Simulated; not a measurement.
# SiC/AlN/ZrN: a contact from a semiconductor to a metal, part 4 of 6

Aim: where the metal's Fermi level sits in the semiconductor's gap in SiC/AlN/ZrN, and what the stack passes. The semiconductor is SiC zinc blende(111), undoped, with its far face capped by hydrogen, and the metal is ZrN rock salt(111), with AlN wurtzite(0001) between them (whole bilayers). After relaxation the nearest pair at the metal is Zr–Al at 3.04 Å, at a slant. The common net has a side of 3.114 Å, which strains the semiconductor by +0.5 %, the layer between by -0.5 % and the metal by -4.3 %, against typed lattice constants near PBE's. The first steps treat the bulk crystals alone.

PBE DFT, plane waves, PAW files (the session's first sound run).

So far. Step 4 (Relaxation): The largest force component on a free atom ends at 0.027 eV/Å. At one or more of this run's solves the program warned of density in the dipole ramp over its bound, where dipole, forces and levels can be off.

## (5) T(E) from the semiconductor into the metal, atomic planes in the barrier 4, gap between the electrodes 7.49 Å

This step: PBE DFT, plane waves, PAW files; ballistic transmission by layer matching between semi-infinite leads.

System of this step: SiC/AlN/ZrN. The cell holds 32 atoms: 7 C, 7 Si, 8 N, 2 Al, 7 Zr and 1 H. Its edges and angles: a = 3.114 Å, b = 3.114 Å, c = 54.790 Å, α = 90.0°, β = 90.0°, γ = 120.0°. Regions: left electrode, 14 atoms (7 C and 7 Si); barrier, 4 atoms (2 N and 2 Al); right electrode, 13 atoms (7 Zr and 6 N). Vacuum lies along c.

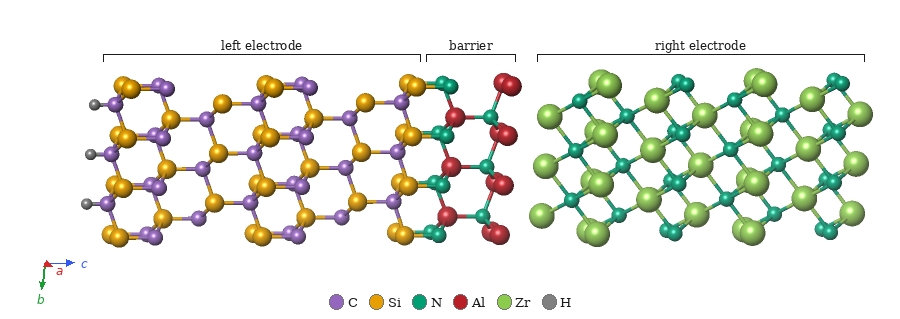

The cell of this step (carbon purple, silicon orange, nitrogen teal, aluminium red, zirconium green, hydrogen grey). Bonds to atoms that aren't drawn are left out. 1×3×1 cells are drawn. Some periodic images of atoms are drawn too.

The semiconductor is one lead and the metal the other. The lead's open channels mark its band edges against the Fermi level.

File input.yaml:

```yaml
crystal:
  lattice:
    - [3.114, 0.0, 0.0]
    - [-1.557, 2.6968031074, 0.0]
    - [0.0, 0.0, 54.7902529214]
  atoms:
    - { symbol: C, position: [0.66666667, 0.33333333, 0.1478365141] }
    - { symbol: Si, position: [0.0, 0.0, 0.1593089067] }
    - { symbol: C, position: [0.0, 0.0, 0.1939385856] }
    - { symbol: Si, position: [0.33333333, 0.66666667, 0.2054109781] }
    - { symbol: C, position: [0.33333333, 0.66666667, 0.2400406571] }
    - { symbol: Si, position: [0.66666667, 0.33333333, 0.2515130496] }
    - { symbol: C, position: [0.66666667, 0.33333333, 0.2861427285] }
    - { symbol: Si, position: [0.0, 0.0, 0.2976151211] }
    - { symbol: C, position: [0.0, 0.0, 0.3322448] }
    - { symbol: Si, position: [0.33333333, 0.66666667, 0.3437171925] }
    - { symbol: C, position: [0.33333333, 0.66666667, 0.3783468715] }
    - { symbol: Si, position: [0.66666667, 0.33333333, 0.389819264] }
    - { symbol: C, position: [0.66666667, 0.33333333, 0.4247588312] }
    - { symbol: Si, position: [0.0, 0.0, 0.4353076152] }
    - { symbol: "N", position: [0.0, 0.0, 0.4684695813] }
    - { symbol: Al, position: [0.33333333, 0.66666667, 0.4806079644] }
    - { symbol: "N", position: [0.33333333, 0.66666667, 0.5147506671] }
    - { symbol: Al, position: [0.0, 0.0, 0.5273306869] }
    - { symbol: Zr, position: [0.33333333, 0.66666667, 0.5719708656] }
    - { symbol: "N", position: [0.66666667, 0.33333333, 0.597082543] }
    - { symbol: Zr, position: [0.0, 0.0, 0.6216695255] }
    - { symbol: "N", position: [0.33333333, 0.66666667, 0.6467265779] }
    - { symbol: Zr, position: [0.66666667, 0.33333333, 0.6717836303] }
    - { symbol: "N", position: [0.0, 0.0, 0.6968406827] }
    - { symbol: Zr, position: [0.33333333, 0.66666667, 0.7218977351] }
    - { symbol: "N", position: [0.66666667, 0.33333333, 0.7469547875] }
    - { symbol: Zr, position: [0.0, 0.0, 0.7720118399] }
    - { symbol: "N", position: [0.33333333, 0.66666667, 0.7970688923] }
    - { symbol: Zr, position: [0.66666667, 0.33333333, 0.8221259447] }
    - { symbol: "N", position: [0.0, 0.0, 0.8471829971] }
    - { symbol: Zr, position: [0.33333333, 0.66666667, 0.8722400495] }
    - { symbol: H, position: [0.66666667, 0.33333333, 0.1277599505] }
kpoints:
  mp_grid: { grid: [12, 12, 1] }
scf:
  occupations: { method: fermi_dirac, width: 0.1 }
  max_iter: 150
hamiltonian:
  xc: pbe
efield:
  axis: 3
  dipole_correction: true
output:
  transmission:
    kmesh: [18, 18]
    e_range: [-2.5, 2.5]
    de: 0.05
    leads: [[5, 7], [24, 26]]
  dos: { projected: true, e_range: [-6, 5], de: 0.05 }
  write_potential: true
  write_density: true
  volumetric_format: npy
  elf: true
```

On the command line:

```sh
$ dft run input.yaml --threads 4 --pin off --max-ram 16384MiB --backend cpu --events-out ev --progress --plain --runs-dir out
```

Numbers of over 12 decimals in the logs are rounded to 6 here.

The log of the run:

```text
[...]
Crystal: 32 atoms, lattice volume = 460.120 Å³
Basis set: ecut = 420 eV, 8955 PW (Γ)
Bands: 126, of which v1, the nominal top of the filled ones, is band 94 counted from 1 (93 counted from 0)
Symmetry: 6 space group operations
[...]
k-points: 19 of 144 (time reversal used)
[...]
SCF iter   1: F=—  HF=-39684.833869 eV  |F-HF|=—  |Δ(HF+E_count)|=         —  Δρ=1.03e-2  dr2=5.15e1  ethr=1.77e-3  p=-0.069 e·Å  D=-2.71e-2 V/Å  ΔV_dip=1.48 eV  dr2_dipole=4.08e0  V_vac-E_F(+/−)=5.30/3.88 eV  ⟨swp⟩=8.9  Hψ=12654  notcnv=0  defer=122
[...]
SCF iter  15: F=-39684.112928 eV  HF=-39684.112928 eV  |F-HF|=4.11e-8  |Δ(HF+E_count)|=   1.03e-8  Δρ=1.33e-6  dr2=2.48e-8  ethr=5.35e-11  p=-0.080 e·Å  D=-3.13e-2 V/Å  ΔV_dip=1.71 eV  dr2_dipole=2.75e-8  V_vac-E_F(+/−)=4.45/2.76 eV  ⟨swp⟩=20.1  Hψ=11692  notcnv=0
[...]
SCF 1 converged in 15 iterations: F = -39684.112928 eV  dr2 = 2.48e-8
[...]
transmission: 171 of 1702 steps passed
transmission: 343 of 1702 steps passed
[...]
transmission: 1702 of 1702 steps passed
WARN: The output density's exchange-correlation potential varies sharply where the density is thin. Do not read a vacuum level from v_tot or v_xc, or from such a field of the output density. On a cell that repeats whose density bears no net charge and no dipole along the vacuum's axis use v_es (v_loc + v_h of the components); under efield.dipole_correction with no amplitude use v_es + v_field, which holds any externa [...]
SCF converged after 15 iterations
Free energy (F): -39684.112928 eV
[...]
Internal energy: -39683.904724 eV  (E = F + TS)
E sigma→0 (E₀):  -39684.008826 eV
Entropy (-TS):   -0.208204 eV (-6.506 meV/atom)
Fermi energy:    9.906749 eV
Dipole field:    D = -0.031416 V/Å  (p = -0.079883 e·Å, saw-weighted, corrected)
Work function:   Φ+ = 4.4534 eV (in doubt: plateau slope 1.5e-1 eV/Å)   Φ− = 2.7553 eV
[...]
--- Band table (eV; the first three rows and the last of 19) ---
  k-point 0: bands = [... 90 lower, 9.0978, 9.4156, 9.8215, 9.9312, 9.9312, 10.2860, 10.2860, 10.4128, ... 28 higher]
  k-point 1: bands = [... 90 lower, 9.1596, 9.4066, 9.5926, 9.9237, 10.1155, 10.1598, 10.4357, 10.4438, ... 28 higher]
  k-point 2: bands = [... 90 lower, 8.7355, 9.1020, 9.5450, 9.8548, 10.1193, 10.5262, 10.6490, 10.6495, ... 28 higher]
  k-point 18: bands = [... 90 lower, 9.7192, 9.8797, 10.8935, 10.9250, 10.9335, 11.0621, 11.5260, 11.5302, ... 28 higher]
--- Transmission ---
  basis      : 73 plane waves across, 46 finite elements along
  points     : 37, standing for a mesh of 18 x 18
  energies   : 101 from -2.500000 to 2.500000 eV about the Fermi level, 0.050000 eV apart; the leads are filled to 0.000000 eV, and channels, transmission and decay are at 0.000000 eV
  crystal 0  : C1Si1, at the sites [5, 7], period 2.5259 Å, over 16.42 Å; its Hamiltonian steps by up to 126.7 meV: too much for a lead, lay more layers or, if its atoms are ordered, name the step of that order
    offset         : up to 0.0000 Å between an atom of the period and one for which it stands
    channels       : 2.777778e-2 a spin
    conductance    : none, the energies end too early or step too widely for 300 K: set another output.transmission.e_range or a lower de, or, where they end at an eighth of basis.ecutwfc, a higher one
    slowest decay  : 0.0689 /Å at (0.4444, 0.0556)
  crystal 1  : Zr1N1, at the sites [24, 26], period 2.7458 Å, over 15.10 Å; its Hamiltonian steps by up to 42.0 meV: too much for a lead, lay more layers or, if its atoms are ordered, name the step of that order
[...]
channels       : 1.203704e0 a spin
[...]
slowest decay  : 0.0158 /Å at (0.2778, 0.2778)
  junction   : crystal 0 to crystal 1, 16.94 to 39.38 Å
    transmission   : 1.022399e-4 a spin
[...]
```

The job ended after 2.4 min (4 threads of Arm Neoverse V2, shared host; peak memory 2.3 GiB).

In the SCF lines HF is the Harris–Foulkes energy and dr2 the Hartree energy of the density residual, in eV; the loop may stop once dr2 is under the threshold and the program's other checks hold. Hψ counts applications of the Hamiltonian.

Numbers from this step:

| Quantity | Value |
| --- | --- |
| free energy | -39684.1129 eV |
| Fermi energy | 9.907 eV |
| level to which the leads are filled | 0 eV from the Fermi level |
| transmission at the Fermi level (a spin, zone mean) | 1.02e-4 |
| channels of the lower lead | 0.02778 |
| channels of the upper lead | 1.204 |
| potential step in the lower lead | 126.7 meV |
| potential step in the upper lead | 42 meV |

One spin. Table of transmission, zone mean by energy, zero at the Fermi level:

```
energy (eV)  transmission, zone mean
    -2.5000                   2.5e-4
    -2.2500                   2.2e-4
    -2.0000                   6.6e-4
    -1.7500                        0
    -1.5000                        0
    -1.2500                        0
    -1.0000                        0
    -0.7500                        0
    -0.5000                        0
    -0.2500                        0
     0.0000                   1.0e-4
     0.2500                   2.6e-4
     0.5000                   7.3e-4
     0.7500                  0.00198
     1.0000                  0.00963
     1.2500                   0.0415
     1.5000                   0.0712
     1.7000                   0.0780
     1.7500                   0.0652
     1.9500                   0.0969
     2.0000                   0.0776
     2.2500                   0.0993
     2.4000                    0.143
     2.5000                    0.141
```

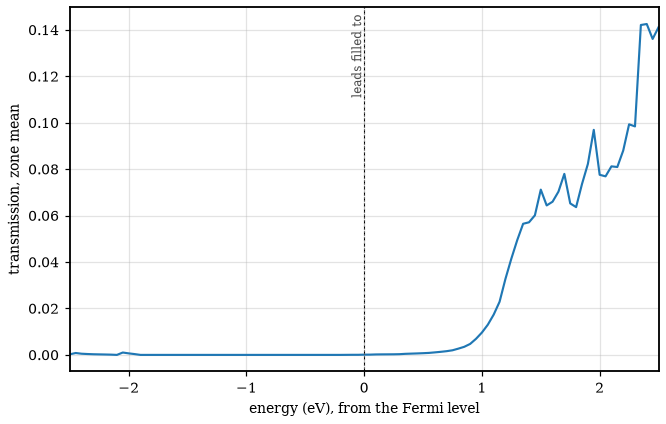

Transmission, zone mean against energy.

One spin. Table of open channels, zone mean by energy, zero at the Fermi level:

```
energy (eV)  lower lead  upper lead
    -2.5000       0.972       0.194
    -2.2500       0.657       0.287
    -2.0000       0.435       0.417
    -1.7500       0.194       0.454
    -1.5000           0       0.583
    -1.2500           0       0.694
    -1.0000           0       0.772
    -0.7500           0       0.957
    -0.5000           0        1.03
    -0.2500           0        1.05
     0.0000      0.0278        1.20
     0.2500      0.0648        1.37
     0.5000       0.139         1.5
     0.7500       0.213        1.61
     1.0000       0.306        1.59
     1.2500       0.343        1.72
     1.5000       0.472        1.81
     1.7500       0.528        1.65
     2.0000       0.602        1.80
     2.2500        0.75        2.02
     2.5000       0.898        1.87
```

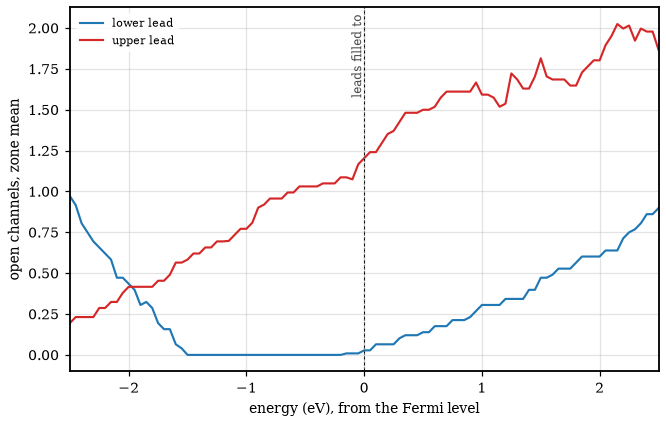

Open channels, zone mean, plotted against energy.

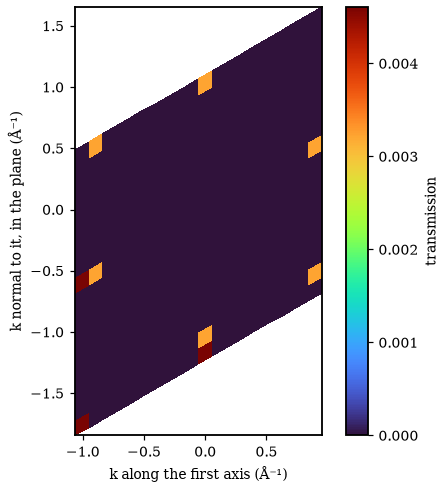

Transmission over k1 and k2. At 0.0000 eV from the Fermi level.

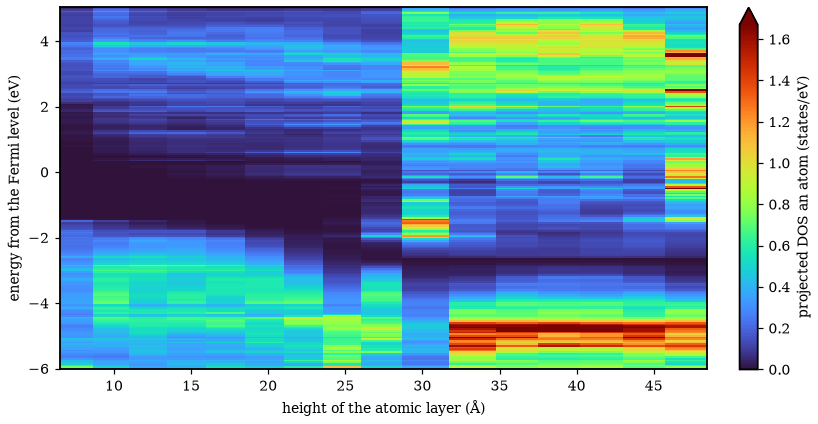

Projected DOS an atom over height of the atomic layer and energy from the Fermi level. Layers: H C Si C Si C Si C Si C Si C Si C Si N Al N Al Zr N Zr N Zr N Zr N Zr N Zr N Zr; projections on atoms miss part of the total, and the computed bands can run out at the top of the range; a column is the mean of 2 neighbouring layers, the last of those left over.

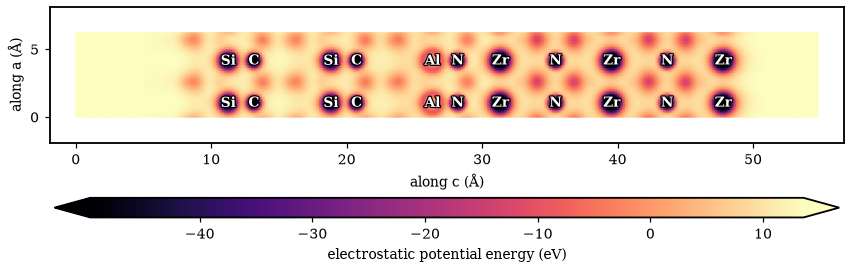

Electrostatic potential energy in the ca plane at fractional y = 0.667, with atoms of Si and C and Al and N and Zr within 0.2 Å of it. With pseudopotentials it is smooth inside the atoms' cores, unlike the true potential.

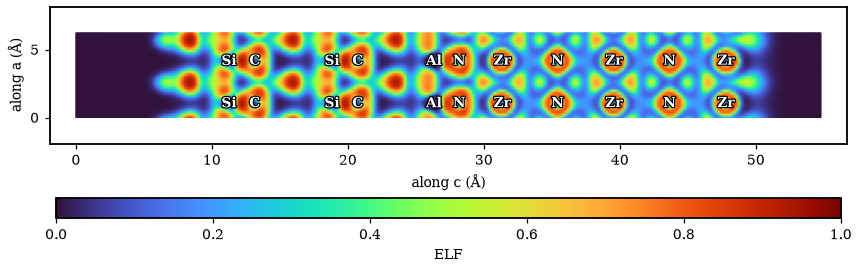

ELF in the ca plane at fractional y = 0.667, with atoms of Si and C and Al and N and Zr within 0.2 Å of it. It is the smooth field of the valence electrons, not physical close to the nuclei.

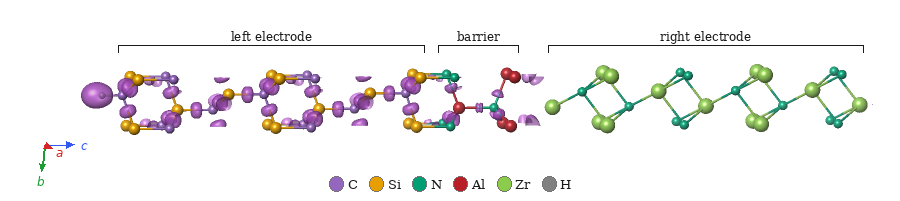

Surface of ELF = 0.85. Bonds to atoms that aren't drawn are left out.

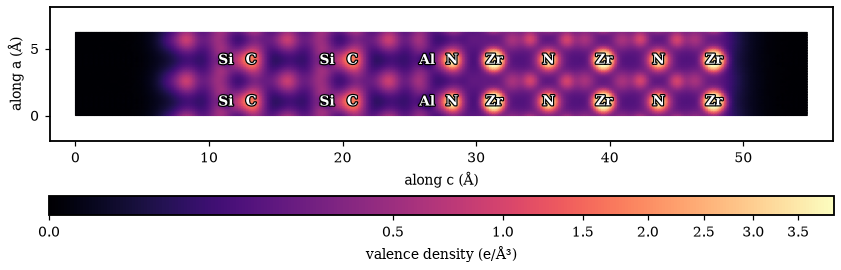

Valence density in the ca plane at fractional y = 0.667, with atoms of Si and C and Al and N and Zr within 0.2 Å of it. It is the smooth field of the valence electrons, not physical close to the nuclei. The colour scale is stretched toward low values.

The semiconductor's channels close between -1.55 and -0.15 eV. In the worse lead the potential repeats within 127 meV, which the program flags as too much for a lead, so a field runs through the lead, as a polar stacking gives, or the lead is short. At one or more of this run's solves the program warned of density in the dipole ramp over its bound, where dipole, forces and levels can be off.

[end of part 4 of 6]

[Logs are printed without paths, hosts, clocks, repeated set-up lines and the standing remarks that a program may print on its own settings, such as how far it seeks lower states.]

[Hosts, paths, dates, database ids (printed as entryN), source tags and the programs' standing remarks are cut or masked in the printed files.]
